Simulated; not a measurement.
## Run report: SnCl₂F₂ (charge +1), geometry relaxation

The run: geometry relaxation of SnCl₂F₂, charge +1, multiplicity 2. Method and program: HF/STO-3G, UHF.

The geometry was optimised with HF/STO-3G. Figures and captions count atoms from 1; the log counts them from 0 in places.

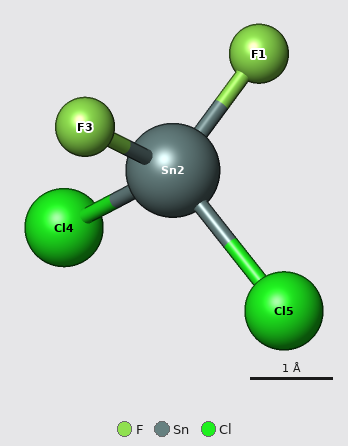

Figure 1. The input geometry (ball-and-stick view, seen at a tilt; atoms are numbered from 1 in the order of the input). Sticks mark near contacts. Bond lengths as drawn: Cl–Sn 2.29 Å and F–Sn 1.86 Å.

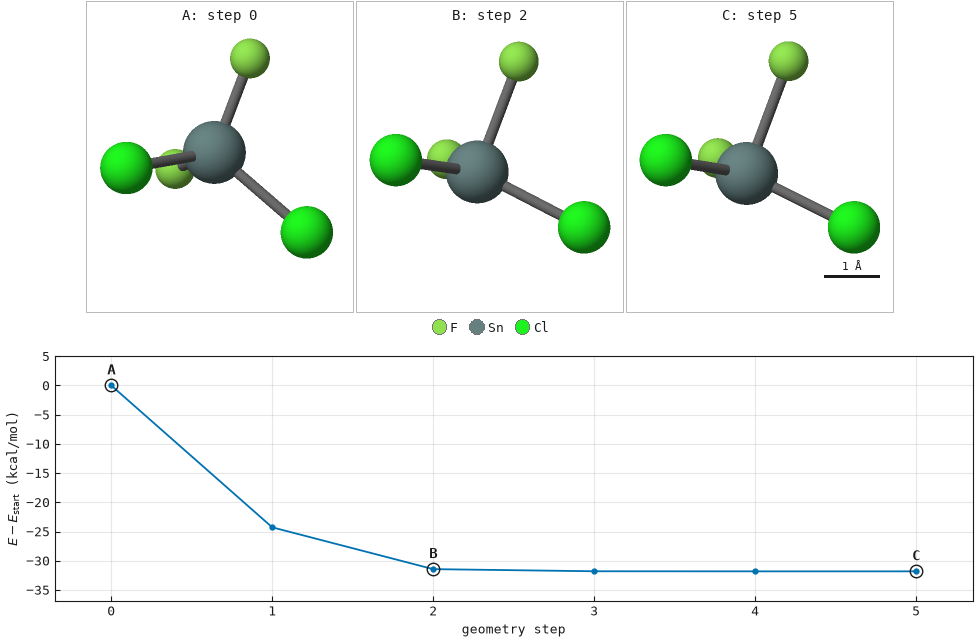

Figure 2. Frames of the relaxation (ball-and-stick view, seen at a tilt) above the curves, on which the letters mark them (the first geometry is step 0 here and step 1 in the log).

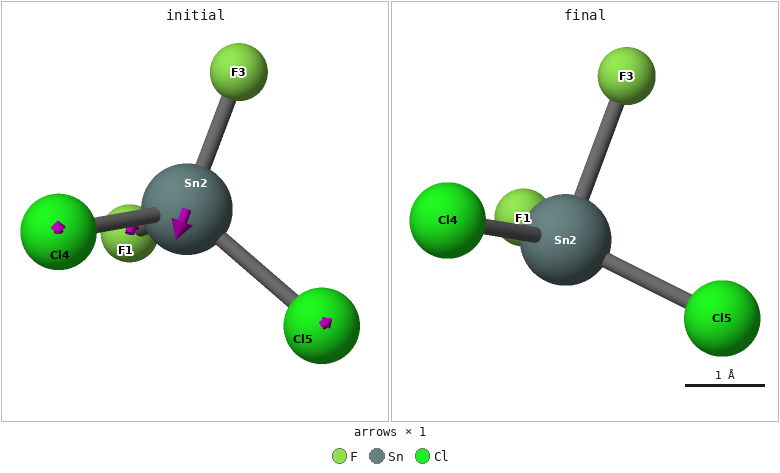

Figure 3. Before (left) and after (right) the relaxation, at one scale (ball-and-stick view, seen at a tilt). The pink arrows give the displacements, at true length. Sn2 moves most after the best rigid fit: 0.42 Å. By element the largest moves are Sn 0.42 Å, F 0.22 Å, Cl 0.16 Å. Among the contacts that change: Sn2–F3 1.863 → 2.221 Å, Sn2–Cl4 2.292 → 2.260 Å, F1–Sn2 1.863 → 1.846 Å. Among the angles that change: F1–Sn2–F3 110.0° → 89.8°, F3–Sn2–Cl4 109.3° → 95.7°, F1–Sn2–Cl4 109.3° → 119.5°. The energy falls by 31.8 kcal/mol in 5 geometry steps. The largest force component goes from 6.3 to 0.0015 eV/Å. (Atoms are counted from 1 in the order of the input.)

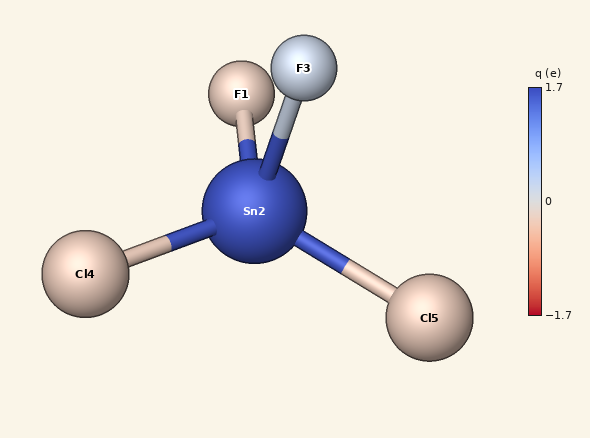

Figure 4. Mulliken charges, as the colour of each atom (ball-and-stick view, seen at a tilt; atoms are numbered from 1 in the order of the input; Mulliken charges depend strongly on the basis). By element: F −0.25 to +0.17, Sn +1.61 and Cl −0.27 e.

The input that produced these results follows, with the program's output.

Input file:
```yaml
crystal:
  periodic: [false, false, false]
  atoms:
    - {symbol: F, position_ang: [-0.155752, -0.305808, 1.884301]}
    - {symbol: Sn, position_ang: [0.067276, -0.072701, 0.049522]}
    - {symbol: F, position_ang: [1.515770, -1.079782, -0.548934]}
    - {symbol: Cl, position_ang: [-1.831102, -0.758724, -1.036363]}
    - {symbol: Cl, position_ang: [0.453708, 2.143415, -0.389926]}
basis:
  gaussian: {orbitals: STO-3G}
total_charge: 1
magnetization: {spin_polarized: true, initial_magnetization: 1}
hamiltonian: {xc: hf}
relax: {}
```

Command:
```bash
dft run in.yaml --threads 1 --pin off --max-ram 3480MiB --events-out events.jsonl --progress --plain --runs-dir runs
```

What the program printed:
```
The last accepted step is kept in runs//last_step.txt (removed where the run ends without a failure and the disk answers)
Functional definition: HF
  name "HF"
  exchange = exact_x
  correlation = 0
770 factors; integrals over basis functions are off by at most 7.9e-6 eV
mean field evaluation 1: about -192333.6704 eV, gradient 2.0e1 eV
mean field evaluation 2: about -192333.7202 eV, gradient 2.0e1 eV
mean field evaluation 4: about -192338.6828 eV, gradient 1.7e0 eV
mean field evaluation 8: about -192338.8764 eV, gradient 5.5e-1 eV
mean field evaluation 16: about -192339.1843 eV, gradient 1.8e-4 eV
mean field evaluation 32: about -192339.1919 eV, gradient 2.8e-4 eV
mean field evaluation 64: about -192339.1917 eV, gradient 3.3e-2 eV
mean field evaluation 96: about -192339.1808 eV, gradient 2.7e-1 eV
mean field evaluation 128: about -192335.8024 eV, gradient 1.3e1 eV
mean field evaluation 160: about -192340.3032 eV, gradient 3.7e-2 eV
mean field evaluation 192: about -192340.2899 eV, gradient 1.3e-2 eV
mean field evaluation 224: about -192339.1833 eV, gradient 1.3e-1 eV
mean field evaluation 256: about -192339.6068 eV, gradient 1.7e0 eV
mean field evaluation 288: about -192338.1331 eV, gradient 8.5e-1 eV
mean field evaluation 320: about -192340.2176 eV, gradient 2.1e0 eV
mean field evaluation 352: about -192339.3764 eV, gradient 4.4e-1 eV
mean field evaluation 384: about -192333.6703 eV, gradient 2.0e1 eV
mean field evaluation 416: about -192328.5369 eV, gradient 6.0e0 eV
mean field -192340.30347173 eV, -7068.3757796460 hartree, gradient 2.8e-6 eV, S^2 0.755397; 9 other end points of the search recorded, 0 dependent functions left out
the calculation of the forces begins
reference -192340.30347173 eV, -7068.3757796460 hartree; 51, 50 occupied and 4, 5 virtual orbitals, 770 factors
WARN: the results are in doubt because the forces break the atoms' symmetry
relax step   1: F+E_penalty+E_count = -192340.30347173 eV  Δ(F+E_penalty+E_count) = +0.000e0 eV  max|allowed force component| = 6.291e0 eV/Å  Δτ_max = 0.0000 Å  (842 SCF iters, accepted)
these checks for a lower state are left out or cut short: starts, cluster_reference, orbital_swaps, neighbouring_geometries, increment
770 factors; integrals over basis functions are off by at most 7.9e-6 eV
mean field evaluation 448: about -192341.2516 eV, gradient 2.8e-2 eV
mean field -192341.35640091 eV, -7068.4144740793 hartree, gradient 4.1e-9 eV, S^2 0.751808; 1 other end points of the search recorded, 0 dependent functions left out
the calculation of the forces begins
reference -192341.35640091 eV, -7068.4144740793 hartree; 51, 50 occupied and 4, 5 virtual orbitals, 770 factors
relax step   2: F+E_penalty+E_count = -192341.35640091 eV  Δ(F+E_penalty+E_count) = -1.053e0 eV  max|allowed force component| = 2.415e0 eV/Å  Δτ_max = 0.1946 Å  (168 SCF iters, accepted)
these checks for a lower state are left out or cut short: starts, cluster_reference, orbital_swaps, neighbouring_geometries, increment
770 factors; integrals over basis functions are off by at most 7.8e-6 eV
mean field -192341.66674141 eV, -7068.4258788824 hartree, gradient 9.8e-10 eV, S^2 0.751495; 0 other end points of the search recorded, 0 dependent functions left out
the calculation of the forces begins
reference -192341.66674141 eV, -7068.4258788824 hartree; 51, 50 occupied and 4, 5 virtual orbitals, 770 factors
relax step   3: F+E_penalty+E_count = -192341.66674141 eV  Δ(F+E_penalty+E_count) = -3.103e-1 eV  max|allowed force component| = 6.262e-1 eV/Å  Δτ_max = 0.1907 Å  (101 SCF iters, accepted)
these checks for a lower state are left out or cut short: starts, cluster_reference, orbital_swaps, neighbouring_geometries, increment
770 factors; integrals over basis functions are off by at most 7.8e-6 eV
mean field -192341.68243290 eV, -7068.4264555341 hartree, gradient 5.6e-10 eV, S^2 0.751455; 0 other end points of the search recorded, 0 dependent functions left out
the calculation of the forces begins
reference -192341.68243290 eV, -7068.4264555341 hartree; 51, 50 occupied and 4, 5 virtual orbitals, 770 factors
relax step   4: F+E_penalty+E_count = -192341.68243290 eV  Δ(F+E_penalty+E_count) = -1.569e-2 eV  max|allowed force component| = 1.852e-1 eV/Å  Δτ_max = 0.0294 Å  (93 SCF iters, accepted)
these checks for a lower state are left out or cut short: starts, cluster_reference, orbital_swaps, neighbouring_geometries, increment
770 factors; integrals over basis functions are off by at most 7.8e-6 eV
mean field -192341.68306430 eV, -7068.4264787378 hartree, gradient 2.8e-6 eV, S^2 0.751449; 0 other end points of the search recorded, 0 dependent functions left out
the calculation of the forces begins
reference -192341.68306430 eV, -7068.4264787378 hartree; 51, 50 occupied and 4, 5 virtual orbitals, 770 factors
relax step   5: F+E_penalty+E_count = -192341.68306430 eV  Δ(F+E_penalty+E_count) = -6.314e-4 eV  max|allowed force component| = 1.061e-2 eV/Å  Δτ_max = 0.0080 Å  (50 SCF iters, accepted)
these checks for a lower state are left out or cut short: starts, cluster_reference, orbital_swaps, neighbouring_geometries, increment
770 factors; integrals over basis functions are off by at most 7.8e-6 eV
mean field evaluation 480: about -192341.5864 eV, gradient 8.6e-4 eV
mean field -192341.68307781 eV, -7068.4264792341 hartree, gradient 5.7e-6 eV, S^2 0.751449; 0 other end points of the search recorded, 0 dependent functions left out
the calculation of the forces begins
reference -192341.68307781 eV, -7068.4264792341 hartree; 51, 50 occupied and 4, 5 virtual orbitals, 770 factors
relax step   6: F+E_penalty+E_count = -192341.68307781 eV  Δ(F+E_penalty+E_count) = -1.351e-5 eV  max|allowed force component| = 1.522e-3 eV/Å  Δτ_max = 0.0012 Å  (53 SCF iters, accepted)
770 factors; integrals over basis functions are off by at most 7.8e-6 eV
mean field evaluation 512: about -192341.6809 eV, gradient 4.5e-3 eV
mean field evaluation 544: about -192341.2126 eV, gradient 1.1e0 eV
mean field evaluation 576: about -192341.6788 eV, gradient 6.2e-3 eV
mean field evaluation 608: about -192335.9669 eV, gradient 7.0e0 eV
mean field evaluation 640: about -192335.4876 eV, gradient 7.3e0 eV
mean field evaluation 672: about -192336.0188 eV, gradient 7.8e0 eV
mean field evaluation 704: about -192341.6829 eV, gradient 3.4e-2 eV
mean field -192341.68307781 eV, -7068.4264792341 hartree, gradient 5.7e-6 eV, S^2 0.751449; 4 other end points of the search recorded, 0 dependent functions left out
the calculation of the forces begins
reference -192341.68307781 eV, -7068.4264792341 hartree; 51, 50 occupied and 4, 5 virtual orbitals, 770 factors
Total energy: -192341.68307781 eV, -7068.4264792341 hartree
Atom 0 at     0.012487    -0.441069     1.896920 Å, force     0.000201    -0.000242     0.000377 eV/Å
Atom 1 at    -0.257447     0.155844     0.171195 Å, force     0.000873    -0.000349    -0.001522 eV/Å
Atom 2 at     1.474648    -1.056359    -0.508735 Å, force    -0.000677     0.000374     0.000715 eV/Å
Atom 3 at    -1.781530    -0.879607    -1.137538 Å, force    -0.000037     0.000314     0.000261 eV/Å
Atom 4 at     0.601741     2.147591    -0.463242 Å, force    -0.000360    -0.000097     0.000169 eV/Å
Dipole moment:     0.365807    -0.342084     0.242827 e Å
```

Trajectory as extended XYZ (Å, eV, eV/Å), 6 frames, from step=1 to step=6:
```
5
Properties=species:S:1:pos:R:3:forces:R:3 step=1 energy=-192340.30347
F    -0.1558   -0.3058    1.8843    0.5408  -0.4378   0.0540
Sn    0.0673   -0.0727    0.0495   -6.2908   4.4981   2.0407
F     1.5158   -1.0798   -0.5489    4.7255  -3.2971  -1.9000
Cl   -1.8311   -0.7587   -1.0364    0.6033  -0.2659  -0.0716
Cl    0.4537    2.1434   -0.3899    0.4212  -0.4973  -0.1231
5
Properties=species:S:1:pos:R:3:forces:R:3 step=2 energy=-192341.35640
F    -0.0920   -0.3685    1.9406    0.2983  -0.0617  -0.7775
Sn   -0.0853    0.0353    0.1038   -2.4154   1.5716   1.4818
F     1.4987   -1.0635   -0.5617    1.6116  -1.1274  -0.6349
Cl   -1.8120   -0.8325   -1.0948    0.3275  -0.0963  -0.0136
Cl    0.5405    2.1556   -0.4292    0.1780  -0.2862  -0.0559
5
Properties=species:S:1:pos:R:3:forces:R:3 step=3 energy=-192341.66674
F    -0.0034   -0.4358    1.9296   -0.0380   0.1694  -0.6262
Sn   -0.2337    0.1387    0.1644   -0.2681   0.0797   0.5899
F     1.4681   -1.0470   -0.5273    0.2205  -0.1578  -0.0706
Cl   -1.7827   -0.8790   -1.1413    0.1140   0.0447   0.0736
Cl    0.6017    2.1496   -0.4667   -0.0283  -0.1360   0.0334
5
Properties=species:S:1:pos:R:3:forces:R:3 step=4 energy=-192341.68243
F     0.0085   -0.4396    1.9046   -0.0178   0.0484  -0.1542
Sn   -0.2569    0.1554    0.1713    0.0386  -0.0716   0.1852
F     1.4746   -1.0547   -0.5159   -0.0054   0.0023   0.0089
Cl   -1.7783   -0.8790   -1.1374   -0.0342  -0.0232  -0.0274
Cl    0.6020    2.1444   -0.4640    0.0188   0.0442  -0.0124
5
Properties=species:S:1:pos:R:3:forces:R:3 step=5 energy=-192341.68306
F     0.0121   -0.4409    1.8976   -0.0019   0.0039  -0.0106
Sn   -0.2581    0.1563    0.1716    0.0085  -0.0068   0.0004
F     1.4744   -1.0560   -0.5098   -0.0059   0.0038   0.0037
Cl   -1.7813   -0.8806   -1.1376    0.0039   0.0050   0.0044
Cl    0.6028    2.1476   -0.4631   -0.0047  -0.0059   0.0020
5
Properties=species:S:1:pos:R:3:forces:R:3 step=6 energy=-192341.68308
F     0.0125   -0.4411    1.8969    0.0002  -0.0002   0.0004
Sn   -0.2574    0.1558    0.1712    0.0009  -0.0003  -0.0015
F     1.4746   -1.0564   -0.5087   -0.0007   0.0004   0.0007
Cl   -1.7815   -0.8796   -1.1375    0.0000   0.0003   0.0003
Cl    0.6017    2.1476   -0.4632   -0.0004  -0.0001   0.0002
```

Summary:

- outcome: converged
- total energy: −7068.426479 hartree
- basis functions: 55
- largest force: 0.002 eV/Å
- ⟨S²⟩: 0.751
- SCF solution under orbital rotations: stable
- hardware: 1 thread of Arm Neoverse V2, 24 GiB of memory available, shared host
- wall time: 61 s
- peak memory: 0.24 GiB
